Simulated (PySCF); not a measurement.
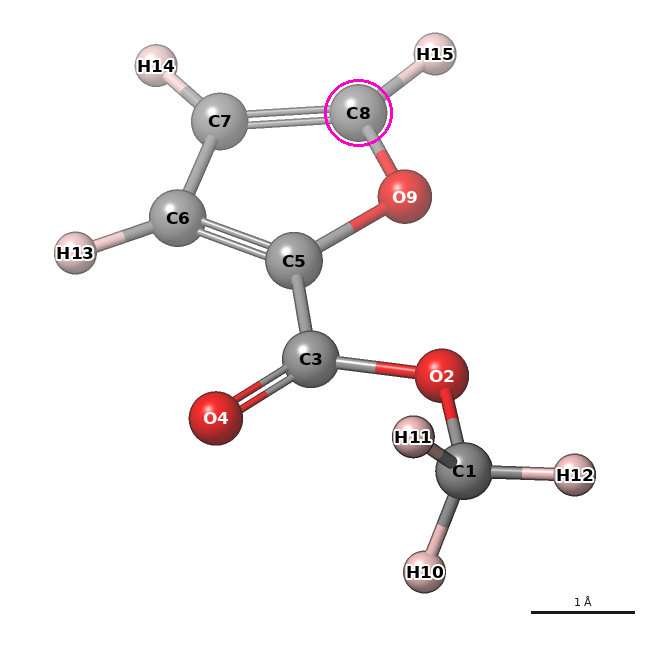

Orthographic view. Depth is shown by fading: the farther an atom, the more it takes the colour of the background. The computed structure is the end point of a PBE0-D3(BJ)/def2-TZVP optimisation. No frequency run is at hand to confirm it as a minimum.

> Name the neighbours of the circled atom.

The circled atom is C8; it is bonded to C7, O9, H15.

> Of C8 and O9, which is nearer the viewer?

O9; the bond to C8 points away from the viewer, so it looks shorter than its 1.34 Å.

> What is the shortest path along bonds from the circled atom to H12?

C8–O9–C5–C3–O2–C1–H12, 6 bonds; through space the two are 5.83 Å apart.

> Which atom is nearest the viewer?

H11, 3.0 Å in front of the mean position.

The PBE0-D3(BJ)/def2-TZVP geometry optimisation behind this (15 atoms in its input) took 19 min of wall time on 2 threads of Intel Xeon at 2.5 GHz, with a peak memory of 1.9 GiB. The host was shared, so the time is rough.
